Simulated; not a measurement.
# LaLuAs2: how the settings move a single-point run

Question: which choices in the input matter for LaLuAs2? The cell is built on a prototype (ordering on rocksalt) and needn't be the phase found in nature.

Method: reference: DFT, PBEsol, plane waves, PAW.

2 further runs of the same task are left out: 1 for a known fault of the program, 1 that didn't finish.

**1. Starting point**

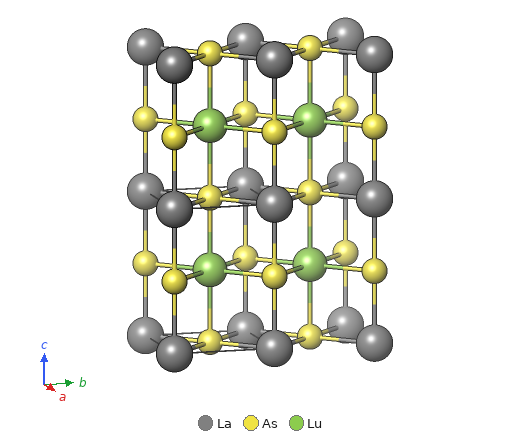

The starting structure, seen slightly off an axis (lanthanum grey, arsenic yellow, lutetium green). 1×2×2 cells are drawn. Atoms on the faces are drawn again on the opposite ones.

Coordinates:

```
CELL_PARAMETERS angstrom
4.22326 0.00000 0.00000
0.00000 4.22326 0.00000
0.00000 0.00000 5.95210
ATOMIC_POSITIONS crystal
La 0.00000 0.00000 0.00000
As 0.00000 0.00000 0.50000
Lu 0.50000 0.50000 0.50000
As 0.50000 0.50000 0.00000
```

**2. Reference**

input.yaml

```yaml
crystal:
  lattice:
    - [4.2232600509, 0.0, 0.0]
    - [0.0, 4.2232600509, 0.0]
    - [0.0, 0.0, 5.9521047204]
  atoms:
    - { symbol: La, position: [0.0, 0.0, 0.0] }
    - { symbol: As, position: [0.0, 0.0, 0.5] }
    - { symbol: Lu, position: [0.5, 0.5, 0.5] }
    - { symbol: As, position: [0.5, 0.5, 0.0] }
kpoints:
  mp_grid: { grid: [4, 4, 4] }
hamiltonian:
  xc: pbesol
scf:
  occupations: { method: fermi_dirac, width: 0.02 }
  n_extra_bands: 5
output:
  forces: true
  stress: true
  eigenvalues: true
```

On the command line:

```bash
$ dft run input.yaml --threads 4 --pin off --max-ram 3686MiB --backend cpu --events-out ev --progress --plain --runs-dir out
```

The log of the run (excerpt; [...] marks lines left out):

```text
Warning: RAYON_NUM_THREADS=4 ignored (pool sized by the plan → 4); use --threads N
scf.n_extra_bands = 5 over 33 filled bands (N_el = 66.0): the run solves 38 bands
[...]
Pseudopotentials: kind: paw
Pseudopotential: La, paw, valence charge 11, recommended cutoff 420 eV (normal), La.paw
Pseudopotential: As, paw, valence charge 15, recommended cutoff 420 eV (normal), As.paw
Pseudopotential: Lu, paw, valence charge 25, recommended cutoff 420 eV (normal), Lu.paw
Functional definition: PBEsol
[...]
Crystal: 4 atoms, lattice volume = 106.161 Å³
Basis set: ecut = 420 eV, 2071 PW (Γ), exchange–correlation on 60×60×80 points (8 copies of the dense FFT grid, shifted against one another)
Bands: 38, of which v1, the nominal top of the filled ones, is band 33 counted from 1 (32 counted from 0)
Symmetry: 16 space group operations
Space group: P4/mmm (ITA 123), of the structure as read, at distance tolerance 4.7e-5 Å
k-points: 18 of 64
[...]
SCF iter   1: F=—  HF=-30404.409761 eV  |F-HF|=—  |Δ(HF+E_count)|=         —  Δρ=2.60e-3  dr2=1.26e-2  ethr=1.77e-3  ⟨swp⟩=6.8  Hψ=2767  notcnv=0
[...]
SCF iter  10: F=-30404.402900 eV  HF=-30404.402900 eV  |F-HF|=7.60e-10  |Δ(HF+E_count)|=   4.87e-8  Δρ=8.48e-7  dr2=5.71e-10  ethr=1.13e-11  ⟨swp⟩=5.2  Hψ=3025  notcnv=0
[...]
SCF converged after 10 iterations
Free energy (F): -30404.402900 eV
[...]
E sigma→0 (E₀):  -30404.402049 eV
Entropy (-TS):   -0.001703 eV (-0.426 meV/atom)
Fermi energy:    11.002587 eV
[...]
--- Forces (eV/Å), atoms counted from 1 ---
  atom   1  La    -0.00000000    -0.00000000     0.00000000
  atom   2  As    -0.00000000     0.00000000     0.00000000
  atom   3  Lu     0.00000000    -0.00000000     0.00000000
  atom   4  As     0.00000000     0.00000000     0.00000000
[...]
--- Stress (GPa, compression-positive) ---
       -2.771141       0.000000       0.000000
        0.000000      -2.771141       0.000000
        0.000000       0.000000      -3.336466
  P = ⅓ Tr σ = -2.9596 GPa (-29.596 kbar)
--- Band table (eV; the first three rows and the last of 18) ---
[...]
```

Wall time 2.1 s (4 threads of an Arm CPU, shared host); peak memory 0.5 GiB.

**3. Changing settings: mp_grid.shift [0.5, 0.5, 0.5]**

input.yaml, as its differences from that of step 2:

```diff
@@ -11,3 +11,3 @@
 kpoints:
-  mp_grid: { grid: [4, 4, 4] }
+  mp_grid: { grid: [4, 4, 4], shift: [0.5, 0.5, 0.5] }
 hamiltonian:
```

On the command line:

```bash
$ dft run input.yaml --threads 4 --pin off --max-ram 3686MiB --backend cpu --events-out ev --progress --plain --runs-dir out
```

The log of the run (excerpt; [...] marks lines left out):

```text
Warning: RAYON_NUM_THREADS=4 ignored (pool sized by the plan → 4); use --threads N
scf.n_extra_bands = 5 over 33 filled bands (N_el = 66.0): the run solves 38 bands
[...]
Pseudopotentials: kind: paw
Pseudopotential: La, paw, valence charge 11, recommended cutoff 420 eV (normal), La.paw
Pseudopotential: As, paw, valence charge 15, recommended cutoff 420 eV (normal), As.paw
Pseudopotential: Lu, paw, valence charge 25, recommended cutoff 420 eV (normal), Lu.paw
Functional definition: PBEsol
[...]
Crystal: 4 atoms, lattice volume = 106.161 Å³
Basis set: ecut = 420 eV, 2071 PW (Γ), exchange–correlation on 60×60×80 points (8 copies of the dense FFT grid, shifted against one another)
Bands: 38, of which v1, the nominal top of the filled ones, is band 33 counted from 1 (32 counted from 0)
Symmetry: 16 space group operations
Space group: P4/mmm (ITA 123), of the structure as read, at distance tolerance 4.7e-5 Å
k-points: 6 of 64
[...]
SCF iter   1: F=—  HF=-30404.485846 eV  |F-HF|=—  |Δ(HF+E_count)|=         —  Δρ=2.41e-3  dr2=9.30e-3  ethr=1.77e-3  ⟨swp⟩=6.7  Hψ=958  notcnv=0
[...]
SCF iter   9: F=-30404.480372 eV  HF=-30404.480372 eV  |F-HF|=2.60e-8  |Δ(HF+E_count)|=   3.38e-8  Δρ=1.80e-6  dr2=2.67e-9  ethr=2.74e-11  ⟨swp⟩=5.7  Hψ=1059  notcnv=0
[...]
SCF converged after 9 iterations
Free energy (F): -30404.480372 eV
[...]
E sigma→0 (E₀):  -30404.480372 eV
Fermi energy:    11.135899 eV
[...]
--- Forces (eV/Å), atoms counted from 1 ---
  atom   1  La    -0.00000000     0.00000000     0.00000000
  atom   2  As    -0.00000000    -0.00000000     0.00000000
  atom   3  Lu     0.00000000    -0.00000000     0.00000000
  atom   4  As     0.00000000    -0.00000000     0.00000000
[...]
--- Stress (GPa, compression-positive) ---
       -3.154964       0.000000       0.000000
        0.000000      -3.154964       0.000000
        0.000000       0.000000      -2.419143
  P = ⅓ Tr σ = -2.9097 GPa (-29.097 kbar)
--- Band table (eV; the first three rows and the last of 6) ---
[...]
```

Wall time 1.1 s (4 threads of an Arm CPU, shared host); peak memory 0.44 GiB.

Changing the k-point mesh moves the energy by -19.4 meV/atom, and a gap of 0.69 eV opens on the mesh. Sampling errors of the energy have no fixed sign. A gap read on a mesh depends on which points the mesh holds, and a coarse mesh shifts the density too. Cost: 9 SCF cycles against 10, 1.1 s against 2.1 s.

**4. Variant: ecutrho_ratio 8**

input.yaml, as its differences from that of step 2:

```diff
@@ -17,2 +17,3 @@
   n_extra_bands: 5
+  max_iter: 53
 output:
@@ -21 +22,3 @@
   eigenvalues: true
+basis:
+  ecutrho_ratio: 8
```

On the command line:

```bash
$ dft run input.yaml --threads 4 --pin off --max-ram 3686MiB --backend cpu --events-out ev --progress --plain --runs-dir out
```

The log of the run (excerpt; [...] marks lines left out):

```text
Warning: RAYON_NUM_THREADS=4 ignored (pool sized by the plan → 4); use --threads N
scf.n_extra_bands = 5 over 33 filled bands (N_el = 66.0): the run solves 38 bands
[...]
Pseudopotentials: kind: paw
Pseudopotential: La, paw, valence charge 11, recommended cutoff 420 eV (normal), La.paw
Pseudopotential: As, paw, valence charge 15, recommended cutoff 420 eV (normal), As.paw
Pseudopotential: Lu, paw, valence charge 25, recommended cutoff 420 eV (normal), Lu.paw
Functional definition: PBEsol
[...]
Crystal: 4 atoms, lattice volume = 106.161 Å³
Basis set: ecut = 420 eV, 2071 PW (Γ), exchange–correlation on 80×80×120 points (8 copies of the dense FFT grid, shifted against one another)
Bands: 38, of which v1, the nominal top of the filled ones, is band 33 counted from 1 (32 counted from 0)
Symmetry: 16 space group operations
Space group: P4/mmm (ITA 123), of the structure as read, at distance tolerance 4.7e-5 Å
k-points: 18 of 64
[...]
SCF iter   1: F=—  HF=-30404.409681 eV  |F-HF|=—  |Δ(HF+E_count)|=         —  Δρ=2.60e-3  dr2=1.26e-2  ethr=1.77e-3  ⟨swp⟩=6.8  Hψ=2774  notcnv=0
[...]
SCF iter   9: F=-30404.402900 eV  HF=-30404.402900 eV  |F-HF|=3.39e-8  |Δ(HF+E_count)|=   3.08e-9  Δρ=2.48e-6  dr2=4.43e-9  ethr=6.80e-11  ⟨swp⟩=5.2  Hψ=3028  notcnv=0
[...]
SCF converged after 9 iterations
Free energy (F): -30404.402900 eV
[...]
E sigma→0 (E₀):  -30404.402049 eV
Entropy (-TS):   -0.001703 eV (-0.426 meV/atom)
Fermi energy:    11.002591 eV
[...]
--- Forces (eV/Å), atoms counted from 1 ---
  atom   1  La    -0.00000000    -0.00000000     0.00000000
  atom   2  As    -0.00000000    -0.00000000     0.00000000
  atom   3  Lu    -0.00000000     0.00000000     0.00000000
  atom   4  As     0.00000000    -0.00000000     0.00000000
[...]
--- Stress (GPa, compression-positive) ---
       -2.771291       0.000000       0.000000
        0.000000      -2.771291       0.000000
        0.000000       0.000000      -3.336540
  P = ⅓ Tr σ = -2.9597 GPa (-29.597 kbar)
--- Band table (eV; the first three rows and the last of 18) ---
[...]
```

Run time: 2.1 s. Hardware: 4 threads of an Arm CPU, shared host; peak memory 0.56 GiB.

Changing the numerical grids leaves the energy as it was (0.0 meV/atom).

**5. Variant: ecutwfc 600**

input.yaml, as its differences from that of step 2:

```diff
@@ -21 +21,3 @@
   eigenvalues: true
+basis:
+  ecutwfc: 600
```

On the command line:

```bash
$ dft run input.yaml --threads 4 --pin off --max-ram 3686MiB --backend cpu --events-out ev --progress --plain --runs-dir out
```

The log of the run (excerpt; [...] marks lines left out):

```text
Warning: RAYON_NUM_THREADS=4 ignored (pool sized by the plan → 4); use --threads N
scf.n_extra_bands = 5 over 33 filled bands (N_el = 66.0): the run solves 38 bands
[...]
Pseudopotentials: kind: paw
Pseudopotential: La, paw, valence charge 11, recommended cutoff 420 eV (normal), La.paw
Pseudopotential: As, paw, valence charge 15, recommended cutoff 420 eV (normal), As.paw
Pseudopotential: Lu, paw, valence charge 25, recommended cutoff 420 eV (normal), Lu.paw
Functional definition: PBEsol
[...]
Crystal: 4 atoms, lattice volume = 106.161 Å³
Basis set: ecut = 600 eV, 3579 PW (Γ), exchange–correlation on 72×72×96 points (8 copies of the dense FFT grid, shifted against one another)
Bands: 38, of which v1, the nominal top of the filled ones, is band 33 counted from 1 (32 counted from 0)
Symmetry: 16 space group operations
Space group: P4/mmm (ITA 123), of the structure as read, at distance tolerance 4.7e-5 Å
k-points: 18 of 64
[...]
SCF iter   1: F=—  HF=-30404.411478 eV  |F-HF|=—  |Δ(HF+E_count)|=         —  Δρ=2.59e-3  dr2=1.25e-2  ethr=1.77e-3  ⟨swp⟩=6.4  Hψ=2852  notcnv=0
[...]
SCF iter   8: F=-30404.405752 eV  HF=-30404.405752 eV  |F-HF|=3.53e-8  |Δ(HF+E_count)|=   5.72e-8  Δρ=3.60e-6  dr2=1.27e-8  ethr=1.52e-10  ⟨swp⟩=11.7  Hψ=4021  notcnv=0
[...]
SCF converged after 8 iterations
Free energy (F): -30404.405752 eV
[...]
E sigma→0 (E₀):  -30404.404901 eV
Entropy (-TS):   -0.001703 eV (-0.426 meV/atom)
Fermi energy:    11.002328 eV
[...]
--- Forces (eV/Å), atoms counted from 1 ---
  atom   1  La    -0.00000000     0.00000000     0.00000000
  atom   2  As    -0.00000000    -0.00000000     0.00000000
  atom   3  Lu     0.00000000     0.00000000     0.00000000
  atom   4  As     0.00000000     0.00000000     0.00000000
[...]
--- Stress (GPa, compression-positive) ---
       -2.773075       0.000000       0.000000
        0.000000      -2.773075       0.000000
        0.000000       0.000000      -3.338280
  P = ⅓ Tr σ = -2.9615 GPa (-29.615 kbar)
--- Band table (eV; the first three rows and the last of 18) ---
[...]
```

Wall time 3 s (4 threads of an Arm CPU, shared host); peak memory 0.59 GiB.

Changing the cutoff moves the energy by -0.7 meV/atom. More plane waves (600 against 420 eV) lower the energy, so the reference carries about that much basis error.

**6. Changing settings: mp_grid.grid [8, 8, 1]**

input.yaml, as its differences from that of step 2:

```diff
@@ -11,3 +11,3 @@
 kpoints:
-  mp_grid: { grid: [4, 4, 4] }
+  mp_grid: { grid: [8, 8, 1] }
 hamiltonian:
```

On the command line:

```bash
$ dft run input.yaml --threads 4 --pin off --max-ram 3686MiB --backend cpu --events-out ev --progress --plain --runs-dir out
```

The log of the run (excerpt; [...] marks lines left out):

```text
Warning: RAYON_NUM_THREADS=4 ignored (pool sized by the plan → 4); use --threads N
scf.n_extra_bands = 5 over 33 filled bands (N_el = 66.0): the run solves 38 bands
[...]
Pseudopotentials: kind: paw
Pseudopotential: La, paw, valence charge 11, recommended cutoff 420 eV (normal), La.paw
Pseudopotential: As, paw, valence charge 15, recommended cutoff 420 eV (normal), As.paw
Pseudopotential: Lu, paw, valence charge 25, recommended cutoff 420 eV (normal), Lu.paw
Functional definition: PBEsol
[...]
Crystal: 4 atoms, lattice volume = 106.161 Å³
Basis set: ecut = 420 eV, 2071 PW (Γ), exchange–correlation on 60×60×80 points (8 copies of the dense FFT grid, shifted against one another)
Bands: 38, of which v1, the nominal top of the filled ones, is band 33 counted from 1 (32 counted from 0)
Symmetry: 16 space group operations
Space group: P4/mmm (ITA 123), of the structure as read, at distance tolerance 4.7e-5 Å
k-points: 15 of 64
[...]
SCF iter   1: F=—  HF=-30401.545177 eV  |F-HF|=—  |Δ(HF+E_count)|=         —  Δρ=1.35e-2  dr2=2.81e-1  ethr=1.77e-3  ⟨swp⟩=6.5  Hψ=2292  notcnv=0
[...]
SCF iter  11: F=-30401.463745 eV  HF=-30401.463745 eV  |F-HF|=2.19e-8  |Δ(HF+E_count)|=   8.52e-8  Δρ=4.61e-6  dr2=3.37e-8  ethr=1.52e-10  ⟨swp⟩=12.7  Hψ=3758  notcnv=0
[...]
SCF converged after 11 iterations
Free energy (F): -30401.463745 eV
[...]
E sigma→0 (E₀):  -30401.461879 eV
Entropy (-TS):   -0.003732 eV (-0.933 meV/atom)
Fermi energy:    11.035085 eV
[...]
--- Forces (eV/Å), atoms counted from 1 ---
  atom   1  La    -0.00000000     0.00000000     0.00000000
  atom   2  As    -0.00000000     0.00000000     0.00000000
  atom   3  Lu     0.00000000    -0.00000000     0.00000000
  atom   4  As     0.00000000     0.00000000     0.00000000
[...]
--- Stress (GPa, compression-positive) ---
       -6.868647       0.000000       0.000000
        0.000000      -6.868647       0.000000
        0.000000       0.000000      18.890082
  P = ⅓ Tr σ = 1.7176 GPa (17.176 kbar)
--- Band table (eV; the first three rows and the last of 15) ---
[...]
```

Wall time 1.9 s (4 threads of an Arm CPU, shared host); peak memory 0.49 GiB.

Changing the k-point mesh moves the energy by +734.8 meV/atom, and the pressure goes from -3.0 to 1.7 GPa. Sampling errors of the energy have no fixed sign.

**7. Variant: occupations.method cold, occupations.width 0.2**

input.yaml, as its differences from that of step 2:

```diff
@@ -15,3 +15,3 @@
 scf:
-  occupations: { method: fermi_dirac, width: 0.02 }
+  occupations: { method: cold, width: 0.2 }
   n_extra_bands: 5
```

On the command line:

```bash
$ dft run input.yaml --threads 4 --pin off --max-ram 3686MiB --backend cpu --events-out ev --progress --plain --runs-dir out
```

The log of the run (excerpt; [...] marks lines left out):

```text
Warning: RAYON_NUM_THREADS=4 ignored (pool sized by the plan → 4); use --threads N
scf.n_extra_bands = 5 over 33 filled bands (N_el = 66.0): the run solves 38 bands
[...]
Pseudopotentials: kind: paw
Pseudopotential: La, paw, valence charge 11, recommended cutoff 420 eV (normal), La.paw
Pseudopotential: As, paw, valence charge 15, recommended cutoff 420 eV (normal), As.paw
Pseudopotential: Lu, paw, valence charge 25, recommended cutoff 420 eV (normal), Lu.paw
Functional definition: PBEsol
[...]
Crystal: 4 atoms, lattice volume = 106.161 Å³
Basis set: ecut = 420 eV, 2071 PW (Γ), exchange–correlation on 60×60×80 points (8 copies of the dense FFT grid, shifted against one another)
Bands: 38, of which v1, the nominal top of the filled ones, is band 33 counted from 1 (32 counted from 0)
Symmetry: 16 space group operations
Space group: P4/mmm (ITA 123), of the structure as read, at distance tolerance 4.7e-5 Å
[...]
SCF converged after 10 iterations
Stability not checked: this state was not tested for a lower state beside it, because cold or Methfessel-Paxton smearing, or corrected tetrahedra, fill the levels in a way that the test cannot read (fill_not_monotonic; see scf.lower_state_search)
Free energy (F): -30404.398068 eV
[...]
E sigma→0 (E₀):  -30404.401754 eV
Entropy (-TS):   0.011056 eV (2.764 meV/atom)
Fermi energy:    11.024671 eV
[...]
--- Forces (eV/Å), atoms counted from 1 ---
  atom   1  La     0.00000000    -0.00000000     0.00000000
  atom   2  As     0.00000000     0.00000000     0.00000000
  atom   3  Lu     0.00000000    -0.00000000     0.00000000
  atom   4  As     0.00000000    -0.00000000     0.00000000
[...]
--- Stress (GPa, compression-positive) ---
       -2.825059       0.000000       0.000000
        0.000000      -2.825059       0.000000
        0.000000       0.000000      -3.121979
  P = ⅓ Tr σ = -2.9240 GPa (-29.240 kbar)
--- Band table (eV; the first three rows and the last of 18) ---
[...]
```

Wall time 2.2 s (4 threads of an Arm CPU, shared host); peak memory 0.49 GiB.

Changing the smearing hardly moves the energy: +0.1 meV/atom.

**8. Changed: occupations.method cold, occupations.width 0.001**

input.yaml, as its differences from that of step 2:

```diff
@@ -15,3 +15,3 @@
 scf:
-  occupations: { method: fermi_dirac, width: 0.02 }
+  occupations: { method: cold, width: 0.001 }
   n_extra_bands: 5
```

On the command line:

```bash
$ dft run input.yaml --threads 4 --pin off --max-ram 3686MiB --backend cpu --events-out ev --progress --plain --runs-dir out
```

The log of the run (excerpt; [...] marks lines left out):

```text
Warning: RAYON_NUM_THREADS=4 ignored (pool sized by the plan → 4); use --threads N
scf.n_extra_bands = 5 over 33 filled bands (N_el = 66.0): the run solves 38 bands
[...]
Pseudopotentials: kind: paw
Pseudopotential: La, paw, valence charge 11, recommended cutoff 420 eV (normal), La.paw
Pseudopotential: As, paw, valence charge 15, recommended cutoff 420 eV (normal), As.paw
Pseudopotential: Lu, paw, valence charge 25, recommended cutoff 420 eV (normal), Lu.paw
Functional definition: PBEsol
[...]
Crystal: 4 atoms, lattice volume = 106.161 Å³
Basis set: ecut = 420 eV, 2071 PW (Γ), exchange–correlation on 60×60×80 points (8 copies of the dense FFT grid, shifted against one another)
Bands: 38, of which v1, the nominal top of the filled ones, is band 33 counted from 1 (32 counted from 0)
Symmetry: 16 space group operations
Space group: P4/mmm (ITA 123), of the structure as read, at distance tolerance 4.7e-5 Å
[...]
SCF converged after 10 iterations
Stability not checked: this state was not tested for a lower state beside it, because cold or Methfessel-Paxton smearing, or corrected tetrahedra, fill the levels in a way that the test cannot read (fill_not_monotonic; see scf.lower_state_search)
Free energy (F): -30404.401433 eV
[...]
E sigma→0 (E₀):  -30404.401430 eV
Entropy (-TS):   -0.000010 eV (-0.003 meV/atom)
Fermi energy:    10.979113 eV
[...]
--- Forces (eV/Å), atoms counted from 1 ---
  atom   1  La    -0.00000000     0.00000000     0.00000000
  atom   2  As    -0.00000000     0.00000000     0.00000000
  atom   3  Lu     0.00000000     0.00000000     0.00000000
  atom   4  As     0.00000000     0.00000000     0.00000000
[...]
--- Stress (GPa, compression-positive) ---
       -2.674590       0.000000       0.000000
        0.000000      -2.674590       0.000000
        0.000000       0.000000      -3.347391
  P = ⅓ Tr σ = -2.8989 GPa (-28.989 kbar)
--- Band table (eV; the first three rows and the last of 18) ---
[...]
```

It took 2.1 s on 4 threads of an Arm CPU, shared host; peak memory 0.49 GiB.

Changing the smearing leaves the energy as it was (+0.2 meV/atom).

**9. Comparison**

```tsv
run	ending	energy change	pressure (GPa)	gap (eV)	force (eV/Å)	cycles	time
reference	converged	0	-3.0	0.00	0.00	10	2.1 s
1: mp_grid.shift [0.5, 0.5, 0.5]	converged	-19.4 meV/atom	-2.9	0.69	0.00	9	1.1 s
2: ecutrho_ratio 8	converged	0.0 meV/atom	-3.0	0.00	0.00	9	2.1 s
3: ecutwfc 600	converged	-0.7 meV/atom	-3.0	0.00	0.00	8	3 s
4: mp_grid.grid [8, 8, 1]	converged	+734.8 meV/atom	1.7	0.00	0.00	11	1.9 s
5: occupations.method cold, occupations.width 0.2	converged	+0.1 meV/atom (σ→0)	-2.9	0.00	0.00	10	2.2 s
6: occupations.method cold, occupations.width 0.001	converged	+0.2 meV/atom (σ→0)	-2.9	0.00	0.00	10	2.1 s
```

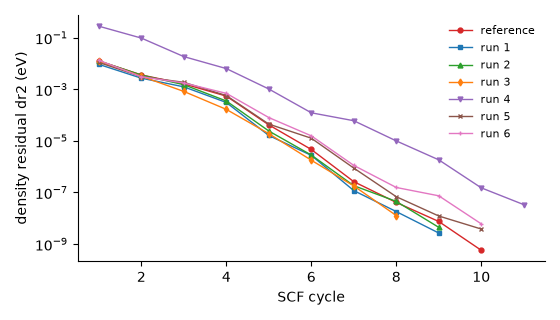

Residual by cycle in the longest SCF loop of each run; runs are numbered as in the table.

Of the variants the dearest is «ecutwfc 600» (3 s), the cheapest «mp_grid.shift [0.5, 0.5, 0.5]» (1.1 s), on a shared host.
